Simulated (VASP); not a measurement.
**CdGe64: geometry relaxation (part 1 of 7)**

The run: geometry relaxation of CdGe64 (defect cell, 65 atoms in the cell). Method and program: Kohn-Sham DFT of a periodic cell, PBEsol, VASP PAW PBE potentials, minimal (VASP 6.6.1).

The run did not end well.

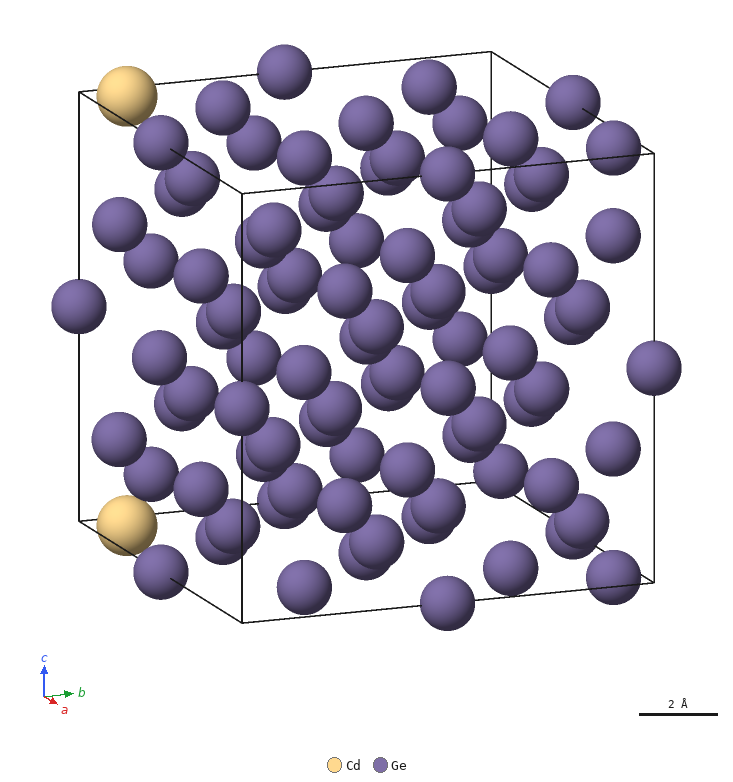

Fig. 1: The starting structure (spheres-only view of the cell of the calculation, seen slightly off an axis). An atom can appear more than once, as a periodic image.

INCAR
```
SYSTEM = CdGe64
PREC = Accurate
ENCUT = 360
EDIFF = 1E-6
ISMEAR = 0
SIGMA = 0.02
LREAL = .False.
LASPH = .True.
NELM = 60
ALGO = Normal
ISIF = 2
LWAVE = .False.
LCHARG = .False.
GGA = PS
IBRION = 2
NSW = 60
EDIFFG = -0.01
NELECT = 266
```

KPOINTS
```
Automatic mesh
0
Gamma
  2 2 2
  0 0 0
```

POSCAR
```
CdGe64
1.0
   11.3800000000      0.0000000000      0.0000000000
    0.0000000000     11.3800000000      0.0000000000
    0.0000000000      0.0000000000     11.3800000000
Cd Ge
1 64
Direct
    0.0832120800      0.0835961900      0.0016805100
    0.9301697900      0.9293498600      0.0025813500
    0.9990344400      0.2493717100      0.2501992200
    0.2496497000      0.9987333500      0.2497824300
    0.2496189400      0.2506408500      0.9982320800
    0.1242564500      0.1262227200      0.1269723900
    0.1233952100      0.3756847900      0.3739586500
    0.3740900700      0.1240741100      0.3745513200
    0.3760581700      0.3757565500      0.1250628100
    0.9996141800      0.0000034900      0.4998875100
    0.0008421800      0.2493293000      0.7499934200
    0.2498926700      0.9999444500      0.7502646600
    0.2502099000      0.2514175400      0.4999077400
    0.1266582600      0.1246752000      0.6244926700
    0.1251069800      0.3753774600      0.8752863100
    0.3763720000      0.1262099200      0.8755250700
    0.3746428300      0.3748931500      0.6265009500
    0.0002349600      0.4986080300      0.9992677200
    0.9993867100      0.7512235800      0.2498862000
    0.2524001100      0.5006973000      0.2501325400
    0.2495373100      0.7510324000      0.9997443800
    0.1241248200      0.6256033300      0.1250135500
    0.1262627200      0.8749218500      0.3719631600
    0.3758382700      0.6230059400      0.3766340800
    0.3769341900      0.8745465200      0.1237631500
    0.9985163800      0.5009267100      0.4997853600
    0.9993645700      0.7497415000      0.7522178900
    0.2503684100      0.5007919200      0.7508250300
    0.2510815100      0.7511271000      0.4992455200
    0.1247714800      0.6241921100      0.6242447800
    0.1262122200      0.8744671600      0.8749159500
    0.3742642600      0.6243698400      0.8758370700
    0.3745269800      0.8744880100      0.6255241300
    0.5005314900      0.0008415100      0.0001813400
    0.4981376200      0.2506693400      0.2505292000
    0.7510812100      0.9991011000      0.2526769600
    0.7486912700      0.2507719900      0.0000488000
    0.6244826900      0.1258666900      0.1247011400
    0.6225196900      0.3737604100      0.3754860100
    0.8773766000      0.1234269800      0.3749820000
    0.8765406000      0.3756444600      0.1246011100
    0.4984899900      0.9981085100      0.4992057600
    0.4996087700      0.2476115600      0.7482014100
    0.7503224600      0.9995656700      0.7491984100
    0.7495672400      0.2491370400      0.5009849700
    0.6267415400      0.1272020700      0.6257537700
    0.6257934400      0.3765537300      0.8768461400
    0.8765559700      0.1262873800      0.8743260300
    0.8733012100      0.3759314900      0.6249003500
    0.4999408800      0.4990554800      0.9986184600
    0.5014890300      0.7504939100      0.2488689900
    0.7504146100      0.5003245300      0.2505541800
    0.7523716200      0.7499631500      0.9986411100
    0.6250388100      0.6243136000      0.1255825500
    0.6252235800      0.8753679700      0.3743978200
    0.8754393000      0.6244581400      0.3755493000
    0.8746803500      0.8738123100      0.1255294100
    0.4992501700      0.5015333300      0.5004704000
    0.5004966800      0.7501076200      0.7499369700
    0.7474654500      0.5012978800      0.7491356700
    0.7510155000      0.7493219400      0.4998480100
    0.6247619200      0.6238971700      0.6248176500
    0.6255058500      0.8745601600      0.8736576100
    0.8743912800      0.6252652900      0.8762182700
    0.8758877300      0.8753052100      0.6239427300
```

Machine: 8 threads of Intel Xeon (Sapphire Rapids), 192 GiB of memory available, shared host.

Command:
```bash
cat potpaw_PBE.64/Cd/POTCAR potpaw_PBE.64/Ge/POTCAR > POTCAR
mpirun -np 8 vasp_std > vasp.out
```

OSZICAR
```
N       E                     dE             d eps       ncg     rms          rms(c)
DAV:   1     0.889271627254E+03    0.88927E+03   -0.80367E+04  2688   0.968E+02
DAV:   2    -0.206975224115E+03   -0.10962E+04   -0.10528E+04  3136   0.176E+02
DAV:   3    -0.299282683020E+03   -0.92307E+02   -0.90459E+02  3216   0.500E+01
DAV:   4    -0.301784885996E+03   -0.25022E+01   -0.24668E+01  3264   0.794E+00
DAV:   5    -0.301858321249E+03   -0.73435E-01   -0.73138E-01  3272   0.113E+00    0.224E+01
DAV:   6    -0.298277787819E+03    0.35805E+01   -0.34723E+00  3144   0.104E+01    0.156E+01
DAV:   7    -0.296892062893E+03    0.13857E+01   -0.52254E+00  3136   0.482E+00    0.309E+00
DAV:   8    -0.296859287811E+03    0.32775E-01   -0.83430E-01  3008   0.341E+00    0.186E+00
DAV:   9    -0.296864452857E+03   -0.51650E-02   -0.54556E-02  3128   0.793E-01    0.771E-01
DAV:  10    -0.296868193611E+03   -0.37408E-02   -0.11450E-02  3080   0.212E-01    0.157E-01
DAV:  11    -0.296868545749E+03   -0.35214E-03   -0.38694E-03  3176   0.247E-01    0.599E-02
DAV:  12    -0.296868659458E+03   -0.11371E-03   -0.74213E-04  3064   0.611E-02    0.370E-02
DAV:  13    -0.296868709258E+03   -0.49800E-04   -0.91322E-05  3184   0.200E-02    0.168E-02
DAV:  14    -0.296868715666E+03   -0.64086E-05   -0.14683E-05  3056   0.130E-02    0.450E-03
DAV:  15    -0.296868716602E+03   -0.93569E-06   -0.36373E-06  2576   0.433E-03
   1 F= -.29686872E+03 E0= -.29686864E+03  d E =-.296869E+03
       N       E                     dE             d eps       ncg     rms          rms(c)
DAV:   1    -0.168647731713E+03    0.12822E+03   -0.75844E+03  2992   0.134E+02    0.218E+02
DAV:   2    -0.213379875495E+03   -0.44732E+02   -0.47235E+02  3008   0.382E+01    0.709E+01
DAV:   3    -0.214103910202E+03   -0.72403E+00   -0.18015E+01  3112   0.785E+00    0.470E+01
DAV:   4    -0.214300529059E+03   -0.19662E+00   -0.46804E+00  3224   0.425E+00    0.121E+01
DAV:   5    -0.214082381453E+03    0.21815E+00   -0.13116E+00  3160   0.248E+00    0.666E+00
DAV:   6    -0.214086080117E+03   -0.36987E-02   -0.17371E-01  3176   0.673E-01    0.289E+00
DAV:   7    -0.214086747820E+03   -0.66770E-03   -0.19047E-02  3184   0.245E-01    0.173E+00
DAV:   8    -0.214085761419E+03    0.98640E-03   -0.90553E-03  3272   0.180E-01    0.456E-01
DAV:   9    -0.214086104202E+03   -0.34278E-03   -0.42225E-03  3216   0.111E-01    0.393E-01
DAV:  10    -0.214086107042E+03   -0.28397E-05   -0.58524E-04  3080   0.452E-02    0.106E-01
DAV:  11    -0.214086129903E+03   -0.22861E-04   -0.14949E-04  3136   0.234E-02    0.795E-02
DAV:  12    -0.214086122770E+03    0.71330E-05   -0.36073E-05  3152   0.113E-02    0.176E-02
DAV:  13    -0.214086123794E+03   -0.10238E-05   -0.75268E-06  3144   0.437E-03    0.149E-02
DAV:  14    -0.214086124150E+03   -0.35650E-06   -0.77072E-07  1896   0.179E-03
   2 F= -.21408612E+03 E0= -.21408288E+03  d E =0.827826E+02
       N       E                     dE             d eps       ncg     rms          rms(c)
DAV:   1    -0.254935567477E+03   -0.40849E+02   -0.44978E+03  2768   0.960E+01    0.132E+02
DAV:   2    -0.287923276945E+03   -0.32988E+02   -0.34145E+02  2880   0.408E+01    0.979E+01
DAV:   3    -0.287155615611E+03    0.76766E+00   -0.11628E+01  3104   0.819E+00    0.740E+01
DAV:   4    -0.286886637039E+03    0.26898E+00   -0.43100E+00  3208   0.447E+00    0.107E+01
DAV:   5    -0.286648661881E+03    0.23798E+00   -0.14058E+00  3112   0.370E+00    0.238E+00
DAV:   6    -0.286631911203E+03    0.16751E-01   -0.33125E-01  3152   0.117E+00    0.135E+00
DAV:   7    -0.286632794929E+03   -0.88373E-03   -0.50604E-02  3080   0.551E-01    0.483E-01
DAV:   8    -0.286632419698E+03    0.37523E-03   -0.40881E-03  3208   0.117E-01    0.196E-01
DAV:   9    -0.286632364339E+03    0.55359E-04   -0.13686E-03  3264   0.983E-02    0.563E-02
DAV:  10    -0.286632341265E+03    0.23074E-04   -0.24462E-04  3176   0.343E-02    0.257E-02
DAV:  11    -0.286632344652E+03   -0.33872E-05   -0.44202E-05  3168   0.132E-02    0.812E-03
DAV:  12    -0.286632344603E+03    0.49196E-07   -0.46412E-06  2792   0.461E-03
   3 F= -.28663234E+03 E0= -.28662958E+03  d E =0.102364E+02
       N       E                     dE             d eps       ncg     rms          rms(c)
DAV:   1    -0.298730547398E+03   -0.12098E+02   -0.22390E+03  2688   0.716E+01    0.123E+01
DAV:   2    -0.304183221585E+03   -0.54527E+01   -0.58907E+01  3224   0.146E+01    0.141E+01
DAV:   3    -0.303992869648E+03    0.19035E+00   -0.94707E-01  3160   0.388E+00    0.103E+01
DAV:   4    -0.303820919945E+03    0.17195E+00   -0.51481E-01  3176   0.273E+00    0.417E+00
DAV:   5    -0.303818493806E+03    0.24261E-02   -0.19802E-01  3048   0.883E-01    0.763E-01
DAV:   6    -0.303813888403E+03    0.46054E-02   -0.31205E-02  3040   0.703E-01    0.517E-01
DAV:   7    -0.303814000561E+03   -0.11216E-03   -0.56183E-03  3192   0.134E-01    0.126E-01
DAV:   8    -0.303813968447E+03    0.32114E-04   -0.72355E-04  3088   0.120E-01    0.717E-02
DAV:   9    -0.303813968899E+03   -0.45181E-06   -0.10372E-04  3112   0.281E-02    0.151E-02
DAV:  10    -0.303813965376E+03    0.35234E-05   -0.14811E-05  3176   0.174E-02    0.646E-03
DAV:  11    -0.303813965849E+03   -0.47332E-06   -0.84630E-06  2712   0.607E-03
   4 F= -.30381397E+03 E0= -.30381357E+03  d E =-.694525E+01
       N       E                     dE             d eps       ncg     rms          rms(c)
DAV:   1    -0.306329500892E+03   -0.25155E+01   -0.35325E+03  2808   0.987E+01    0.143E+01
DAV:   2    -0.315639795854E+03   -0.93103E+01   -0.96533E+01  3208   0.170E+01    0.848E+00
DAV:   3    -0.315647849639E+03   -0.80538E-02   -0.13694E+00  3176   0.214E+00    0.680E+00
DAV:   4    -0.315567744159E+03    0.80105E-01   -0.31339E-01  3248   0.150E+00    0.125E+00
DAV:   5    -0.315571659360E+03   -0.39152E-02   -0.10473E-01  3064   0.981E-01    0.663E-01
DAV:   6    -0.315568876125E+03    0.27832E-02   -0.77672E-03  3200   0.168E-01    0.256E-01
DAV:   7    -0.315568525113E+03    0.35101E-03   -0.32864E-03  3080   0.121E-01    0.396E-02
DAV:   8    -0.315568510029E+03    0.15084E-04   -0.23684E-04  3328   0.689E-02    0.210E-02
DAV:   9    -0.315568514219E+03   -0.41897E-05   -0.53987E-05  3136   0.143E-02    0.126E-02
DAV:  10    -0.315568514871E+03   -0.65211E-06   -0.65541E-06  2960   0.125E-02
   5 F= -.31556851E+03 E0= -.31556842E+03  d E =-.186998E+02
       N       E                     dE             d eps       ncg     rms          rms(c)
DAV:   1    -0.315569978565E+03   -0.14643E-02   -0.20300E+02  2688   0.243E+01    0.237E+00
DAV:   2    -0.315848819922E+03   -0.27884E+00   -0.29976E+00  3184   0.286E+00    0.103E+00
DAV:   3    -0.315845513653E+03    0.33063E-02   -0.49151E-02  3224   0.591E-01    0.704E-01
DAV:   4    -0.315842785380E+03    0.27283E-02   -0.92953E-03  3128   0.187E-01    0.289E-01
DAV:   5    -0.315842589404E+03    0.19598E-03   -0.15762E-03  3168   0.786E-02    0.610E-02
DAV:   6    -0.315842563837E+03    0.25567E-04   -0.10932E-04  3136   0.218E-02    0.283E-02
DAV:   7    -0.315842554642E+03    0.91951E-05   -0.44781E-05  3160   0.136E-02    0.578E-03
DAV:   8    -0.315842555084E+03   -0.44190E-06   -0.55855E-06  2752   0.462E-03
   6 F= -.31584256E+03 E0= -.31584255E+03  d E =-.189738E+02
       N       E                     dE             d eps       ncg     rms          rms(c)
DAV:   1    -0.315904878109E+03   -0.62323E-01   -0.29286E+01  2704   0.917E+00    0.879E-01
DAV:   2    -0.315941943572E+03   -0.37065E-01   -0.40276E-01  3144   0.106E+00    0.403E-01
DAV:   3    -0.315941400566E+03    0.54301E-03   -0.72369E-03  3184   0.151E-01    0.256E-01
DAV:   4    -0.315940963711E+03    0.43685E-03   -0.14527E-03  3072   0.692E-02    0.571E-02
DAV:   5    -0.315940966765E+03   -0.30536E-05   -0.15143E-04  3176   0.224E-02    0.245E-02
DAV:   6    -0.315940960577E+03    0.61882E-05   -0.20704E-05  3136   0.831E-03    0.112E-02
DAV:   7    -0.315940959772E+03    0.80476E-06   -0.63322E-06  2840   0.416E-03
   7 F= -.31594096E+03 E0= -.31594096E+03  d E =-.190722E+02
       N       E                     dE             d eps       ncg     rms          rms(c)
DAV:   1    -0.315944426932E+03   -0.34664E-02   -0.73349E-01  2776   0.144E+00    0.134E-01
DAV:   2    -0.315945289085E+03   -0.86215E-03   -0.94198E-03  3152   0.165E-01    0.621E-02
DAV:   3    -0.315945275546E+03    0.13538E-04   -0.17425E-04  3192   0.227E-02    0.403E-02
DAV:   4    -0.315945265680E+03    0.98667E-05   -0.39244E-05  3064   0.115E-02    0.754E-03
DAV:   5    -0.315945265855E+03   -0.17553E-06   -0.40496E-06  2768   0.365E-03
   8 F= -.31594527E+03 E0= -.31594526E+03  d E =-.190765E+02
       N       E                     dE             d eps       ncg     rms          rms(c)
DAV:   1    -0.316663206584E+03   -0.71794E+00   -0.58071E+02  2688   0.428E+01    0.388E+00
DAV:   2    -0.317529733698E+03   -0.86653E+00   -0.90434E+00  3104   0.480E+00    0.163E+00
DAV:   3    -0.317517424352E+03    0.12309E-01   -0.12063E-01  3272   0.103E+00    0.133E+00
DAV:   4    -0.317510913278E+03    0.65111E-02   -0.26986E-02  3120   0.333E-01    0.625E-01
DAV:   5    -0.317510149932E+03    0.76335E-03   -0.43872E-03  3144   0.152E-01    0.104E-01
DAV:   6    -0.317510121525E+03    0.28406E-04   -0.31623E-04  3136   0.782E-02    0.434E-02
DAV:   7    -0.317510101960E+03    0.19565E-04   -0.12490E-04  3208   0.247E-02    0.155E-02
DAV:   8    -0.317510099577E+03    0.23826E-05   -0.22856E-05  3096   0.217E-02    0.836E-03
DAV:   9    -0.317510100352E+03   -0.77479E-06   -0.84334E-06  2512   0.647E-03
   9 F= -.31751010E+03 E0= -.31751010E+03  d E =-.156483E+01
       N       E                     dE             d eps       ncg     rms          rms(c)
DAV:   1    -0.317566566775E+03   -0.56467E-01   -0.24848E+01  2704   0.777E+00    0.593E-01
DAV:   2    -0.317591232083E+03   -0.24665E-01   -0.26468E-01  3184   0.873E-01    0.251E-01
DAV:   3    -0.317590894602E+03    0.33748E-03   -0.43302E-03  3232   0.122E-01    0.175E-01
DAV:   4    -0.317590582775E+03    0.31183E-03   -0.93461E-04  3120   0.561E-02    0.394E-02
DAV:   5    -0.317590583767E+03   -0.99168E-06   -0.12959E-04  3160   0.227E-02    0.202E-02
DAV:   6    -0.317590581345E+03    0.24215E-05   -0.13394E-05  3264   0.738E-03    0.117E-02
DAV:   7    -0.317590580319E+03    0.10263E-05   -0.53764E-06  2752   0.436E-03    0.310E-03
DAV:   8    -0.317590580227E+03    0.91757E-07   -0.68258E-07  1728   0.161E-03
  10 F= -.31759058E+03 E0= -.31759058E+03  d E =-.164531E+01
       N       E                     dE             d eps       ncg     rms          rms(c)
DAV:   1    -0.317439063116E+03    0.15152E+00   -0.10192E+02  2688   0.157E+01    0.114E+00
DAV:   2    -0.317549962785E+03   -0.11090E+00   -0.11776E+00  3168   0.183E+00    0.422E-01
DAV:   3    -0.317548854159E+03    0.11086E-02   -0.17409E-02  3240   0.279E-01    0.317E-01
DAV:   4    -0.317547827783E+03    0.10264E-02   -0.24146E-03  3152   0.936E-02    0.133E-01
DAV:   5    -0.317547684446E+03    0.14334E-03   -0.77198E-04  3112   0.550E-02    0.368E-02
DAV:   6    -0.317547684250E+03    0.19595E-06   -0.66774E-05  3208   0.174E-02    0.227E-02
DAV:   7    -0.317547679900E+03    0.43505E-05   -0.19712E-05  3096   0.909E-03    0.777E-03
DAV:   8    -0.317547679908E+03   -0.79817E-08   -0.24526E-06  2320   0.311E-03
  11 F= -.31754768E+03 E0= -.31754768E+03  d E =-.160241E+01
       N       E                     dE             d eps       ncg     rms          rms(c)
DAV:   1    -0.317564891341E+03   -0.17211E-01   -0.42662E+01  2688   0.997E+00    0.725E-01
DAV:   2    -0.317605575689E+03   -0.40684E-01   -0.43764E-01  3192   0.113E+00    0.266E-01
DAV:   3    -0.317605155024E+03    0.42067E-03   -0.72630E-03  3208   0.174E-01    0.168E-01
DAV:   4    -0.317604734754E+03    0.42027E-03   -0.10695E-03  3192   0.611E-02    0.684E-02
DAV:   5    -0.317604703547E+03    0.31207E-04   -0.27391E-04  3096   0.290E-02    0.240E-02
DAV:   6    -0.317604701875E+03    0.16715E-05   -0.14886E-05  3280   0.853E-03    0.137E-02
DAV:   7    -0.317604700803E+03    0.10716E-05   -0.76022E-06  3112   0.474E-03    0.329E-03
DAV:   8    -0.317604700812E+03   -0.89203E-08   -0.75054E-07  1816   0.162E-03
  12 F= -.31760470E+03 E0= -.31760470E+03  d E =-.165943E+01
       N       E                     dE             d eps       ncg     rms          rms(c)
DAV:   1    -0.317807031780E+03   -0.20233E+00   -0.83668E+01  2688   0.144E+01    0.128E+00
DAV:   2    -0.317907877627E+03   -0.10085E+00   -0.10934E+00  3144   0.176E+00    0.603E-01
DAV:   3    -0.317906485055E+03    0.13926E-02   -0.17760E-02  3232   0.253E-01    0.417E-01
DAV:   4    -0.317905405187E+03    0.10799E-02   -0.46697E-03  3176   0.126E-01    0.803E-02
DAV:   5    -0.317905400955E+03    0.42314E-05   -0.69131E-04  3088   0.534E-02    0.419E-02
DAV:   6    -0.317905393859E+03    0.70968E-05   -0.97563E-05  3264   0.179E-02    0.236E-02
DAV:   7    -0.317905393495E+03    0.36316E-06   -0.20718E-05  3104   0.968E-03    0.800E-03
DAV:   8    -0.317905393110E+03    0.38577E-06   -0.37551E-06  2656   0.386E-03
  13 F= -.31790539E+03 E0= -.31790539E+03  d E =-.300692E+00
       N       E                     dE             d eps       ncg     rms          rms(c)
DAV:   1    -0.317914562113E+03   -0.91686E-02   -0.24741E+01  2688   0.758E+00    0.643E-01
DAV:   2    -0.317941296992E+03   -0.26735E-01   -0.29283E-01  3144   0.917E-01    0.280E-01
DAV:   3    -0.317940928272E+03    0.36872E-03   -0.50558E-03  3232   0.130E-01    0.187E-01
DAV:   4    -0.317940623807E+03    0.30447E-03   -0.12082E-03  3192   0.635E-02    0.449E-02
DAV:   5    -0.317940622787E+03    0.10200E-05   -0.19598E-04  3080   0.275E-02    0.220E-02
DAV:   6    -0.317940620588E+03    0.21980E-05   -0.22555E-05  3256   0.873E-03    0.122E-02
DAV:   7    -0.317940620315E+03    0.27303E-06   -0.60637E-06  2896   0.494E-03
  14 F= -.31794062E+03 E0= -.31794062E+03  d E =-.335920E+00
       N       E                     dE             d eps       ncg     rms          rms(c)
DAV:   1    -0.318010625307E+03   -0.70005E-01   -0.54889E+00  2696   0.404E+00    0.446E-01
DAV:   2    -0.318023372705E+03   -0.12747E-01   -0.14336E-01  3216   0.648E-01    0.166E-01
DAV:   3    -0.318023092244E+03    0.28046E-03   -0.23293E-03  3224   0.984E-02    0.104E-01
DAV:   4    -0.318022948020E+03    0.14422E-03   -0.77059E-04  3224   0.499E-02    0.290E-02
DAV:   5    -0.318022948716E+03   -0.69657E-06   -0.11434E-04  3136   0.217E-02    0.177E-02
DAV:   6    -0.318022947811E+03    0.90551E-06   -0.13374E-05  3296   0.736E-03    0.830E-03
DAV:   7    -0.318022947847E+03   -0.36049E-07   -0.48134E-06  2776   0.387E-03
  15 F= -.31802295E+03 E0= -.31802295E+03  d E =-.823275E-01
       N       E                     dE             d eps       ncg     rms          rms(c)
DAV:   1    -0.318039156854E+03   -0.16209E-01   -0.65836E+00  2696   0.441E+00    0.488E-01
DAV:   2    -0.318054457301E+03   -0.15300E-01   -0.17217E-01  3216   0.712E-01    0.181E-01
DAV:   3    -0.318054129788E+03    0.32751E-03   -0.28172E-03  3232   0.108E-01    0.114E-01
DAV:   4    -0.318053958389E+03    0.17140E-03   -0.91743E-04  3232   0.547E-02    0.320E-02
DAV:   5    -0.318053959724E+03   -0.13347E-05   -0.13972E-04  3144   0.239E-02    0.194E-02
```

Timing: the PBEsol relaxation behind this (65 atoms in its input) was stopped at its time limit after 2.5 h of wall time on 8 MPI ranks of Intel Xeon Platinum 8488C (Sapphire Rapids). The machine was shared, so the time is rough.
